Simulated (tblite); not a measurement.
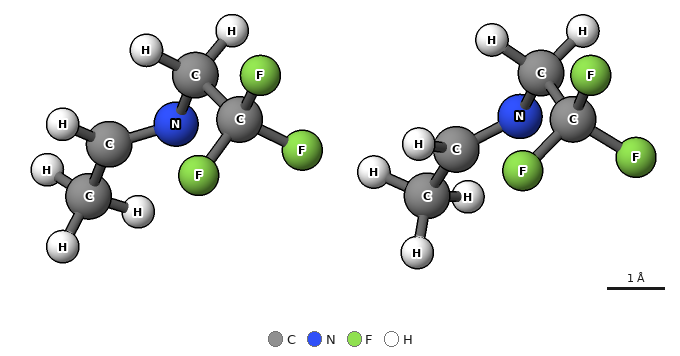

Two geometries of C4H6F3N, drawn at one scale. One is the start of a relaxation, the other its converged end. The picture is a ball-and-stick view, seen from a free direction.

Level of theory: tblite, GFN2-xTB geometry optimisation, gas phase. 

**Which geometry has the lower energy?**

The left one is the relaxed one. The atom that moves furthest after the best rigid fit is an H atom (0.54 Å). Largest moves by element: H 0.54 Å, F 0.30 Å, N 0.26 Å, C 0.16 Å. Some distances before and after: C–N 1.489 → 1.430 Å, C–C 1.507 → 1.481 Å, C–F 1.359 → 1.333 Å, C–N 1.280 → 1.256 Å. Among the angles between lasting bonds that change: C–N–C 114.0° → 120.5°, N–C–C 115.2° → 108.9°, H–C–H 105.3° → 110.1°. Among other motions, groups turn about C–N by about 30°. The energy falls by 17.2 kJ/mol in 90 geometry steps.

Time and hardware: the GFN2-xTB geometry optimisation behind this (14 atoms in its input) took 1.8 s of wall time on one thread of Intel Xeon at 2.5 GHz, with a peak memory of 0.18 GiB. The host was shared with other jobs, which can slow a run.
